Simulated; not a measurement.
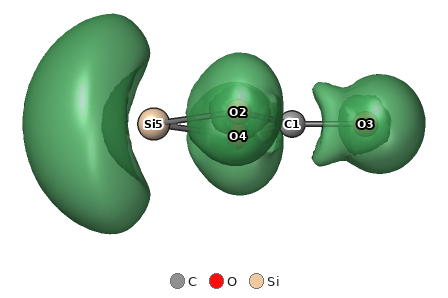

*CO$_{3}$Si. Isosurface of the ELF at 0.75 (green), seen from one side. Only the valence region is drawn (cores and ρ < 0.01 e/Å³ removed).*

Geometry: BLYP-D3(BJ)/def2-SVP.

These are results of isolated molecule in a Gaussian basis; Kohn-Sham density functional theory, functional PBE0, not measurements.

```xyz
5

C     0.0584   -1.5315   -1.2437
O     0.3356   -0.7216   -0.1347
O     0.5339   -1.4812   -2.3351
O    -0.9138   -2.4149   -0.7570
Si   -0.8377   -1.6263    0.8135
```

Q: Where are the electrons localised?

A: The ELF exceeds this value in three regions on O in which the atom's valence shell and bonds are merged and one lobe on Si, pointing away from the bonds (lone pairs).

Values along some short contacts:
C–O (1.19 Å): the ELF peaks at about 0.85 between the atoms; a multiple bond. Si–O (1.76 Å): the ELF peaks at about 0.85 between the atoms; a shared but strongly polarised pair.

The run behind this (5 atoms in its input) took 14 s (wall time) on one thread of Arm Neoverse N1. The command was `dft run input.yaml --threads 1 --pin off --max-ram 2610MiB --events-out events.jsonl --progress --plain --runs-dir runs`. The host was shared, so the time is rough. The program was a development build.
